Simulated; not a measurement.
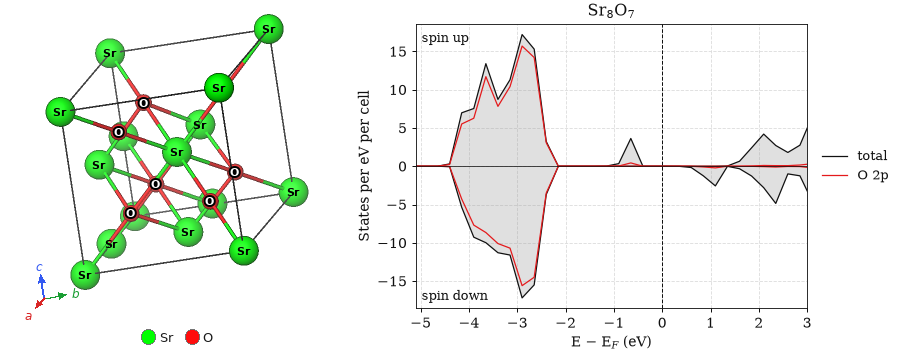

The picture comes from a calculation with the program.

Density of states, beside the structure. Energies are counted from the Fermi level. The partial curves are projected on Löwdin-orthogonalised atomic shells; they sum to less than the total at higher energies, where shells without a projector contribute. Spin-down states are drawn negative.

This input was run:

```
crystal:
  lattice:
    - [0.0, 5.15234374, 5.15234374]
    - [5.15234374, 0.0, 5.15234374]
    - [5.15234374, 5.15234374, 0.0]
  atoms:
    - { symbol: Sr, position: [0.0, 0.0, 0.0] }
    - { symbol: Sr, position: [0.007602857, 0.007602857, 0.492397143], spin: 0.1667 }
    - { symbol: Sr, position: [0.007602857, 0.492397143, 0.007602857], spin: 0.1667 }
    - { symbol: Sr, position: [0.007602857, 0.492397143, 0.492397143], spin: 0.1667 }
    - { symbol: Sr, position: [0.492397143, 0.007602857, 0.007602857], spin: 0.1667 }
    - { symbol: Sr, position: [0.492397143, 0.007602857, 0.492397143], spin: 0.1667 }
    - { symbol: Sr, position: [0.492397143, 0.492397143, 0.007602857], spin: 0.1667 }
    - { symbol: Sr, position: [0.5, 0.5, 0.5] }
    - { symbol: O, position: [0.25, 0.25, 0.25] }
    - { symbol: O, position: [0.25, 0.25, 0.75] }
    - { symbol: O, position: [0.25, 0.75, 0.25] }
    - { symbol: O, position: [0.25, 0.75, 0.75] }
    - { symbol: O, position: [0.75, 0.25, 0.25] }
    - { symbol: O, position: [0.75, 0.25, 0.75] }
    - { symbol: O, position: [0.75, 0.75, 0.25] }
kpoints:
  mp_grid: { grid: [3, 3, 3], shift: [0.0, 0.0, 0.0] }
magnetization:
  spin_polarized: true
scf:
  occupations: { method: fermi_dirac }
  lower_state_search: "off"
  max_iter: 200
hamiltonian:
  pseudopotentials: { kind: paw }
  xc: r2scan
basis:
  ecutwfc: 500
  fft_grid_basis: typed
total_charge: 1
output:
  forces: true
  stress: true
  eigenvalues: true
  bader: true
  populations: true
  elf: true
  write_potential: true
  volumetric_format: npy
  dos:
    e_range: [-12, 8]
    de: 0.05
    projected: { site_lists: { O: [O], Sr: [Sr] } }
checkpoint:
  read: saved_state
```

What do the unequal spin channels mean for the moment?

Answer. The two spin channels differ: the cell has a net moment of 1.0 μB, with spin up in the majority.

The cell carries a charge of +1 e on a uniform background.

Timing: the run behind this (15 atoms in its input) needed 45 s of wall time on 2 threads (processor not recorded). The program was a development build.
